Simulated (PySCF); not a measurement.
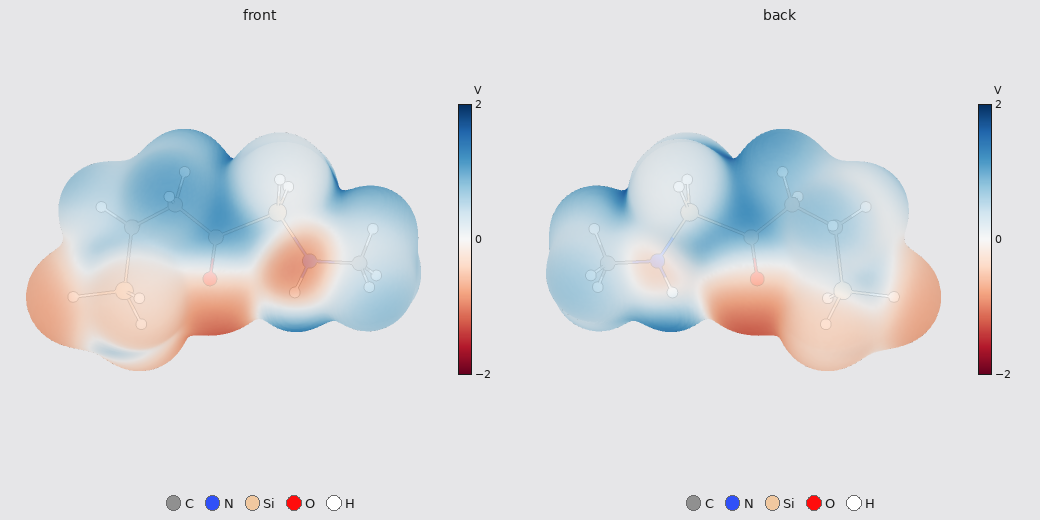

Figure 1: C₄H₁₃NOSi₂ (SMILES CN[SiH2]C(=O)CC[SiH3]). The molecular electrostatic potential painted on the density surface at 0.002 e/bohr³, seen from the front and from behind; red is negative and blue positive.

Geometry: GFN2-xTB.

The calculation used PBE0/pcSseg-1, SCF density, gas phase, non-relativistic in PySCF.

```xyz
21

C     3.8334   -0.5537   -0.5275
N     2.4059   -0.4825   -0.3422
Si    1.5677    0.6645    0.5946
C    -0.2578    0.2127    0.2456
O    -0.5392   -0.5431   -0.6630
C    -1.3342    0.7841    1.1128
C    -2.6932    0.7137    0.4354
Si   -2.9781   -0.9373   -0.4891
H     4.3230   -0.0240    0.2861
H     4.1476   -0.0988   -1.4722
H     4.1687   -1.5928   -0.5188
H     1.8900   -1.0002   -1.0399
H     1.8686    0.4970    2.0204
H     1.7538    2.0822    0.2428
H    -1.0582    1.7970    1.4189
H    -1.3287    0.1648    2.0171
H    -3.4726    0.8682    1.1799
H    -2.7735    1.5356   -0.2770
H    -2.3757   -2.0665    0.2180
H    -4.4387   -1.1495   -0.3664
H    -2.7177   -0.8546   -1.9214
```

### Describe the electrostatic potential map.

The most negative region (about −1.2 V, or −28 kcal/mol for a unit charge) lies over O5, the most positive (about +1.5 V, or +35 kcal/mol for a unit charge) over Si3. O5 is a likely acceptor of a hydrogen bond.

### What dipole moment does the calculation give?

Its dipole moment is 3.22 D.

Cost: the PBE0/pcSseg-1 NMR shielding run behind this (21 atoms in its input) took 2.7 min of wall time on one thread of Intel Xeon at 2.5 GHz, with a peak memory of 0.96 GiB. The host was shared, so the time is rough.
